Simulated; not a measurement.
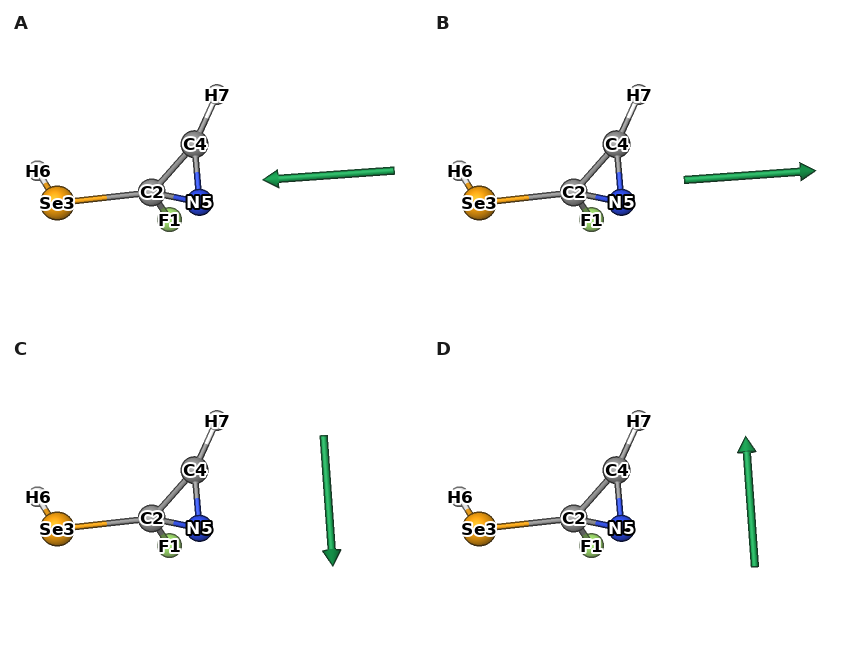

The same molecule four times, each with an arrow. Computed geometry: PBE-D4/def2-SVP optimisation. No frequency run is at hand to confirm it as a minimum. Method: RKS PBE-D4/def2-SVP.

> Which arrow points along the dipole moment, from the negative to the positive end?

D. The dipole moment is 2.60 D; it points from the side of F1, N5 to the side of H7 (the outermost atoms at the two ends).

A run of the calculation behind this (7 atoms in its input) took 8 s on 4 threads of Arm Neoverse V1. The host was shared, and the program was a development build.
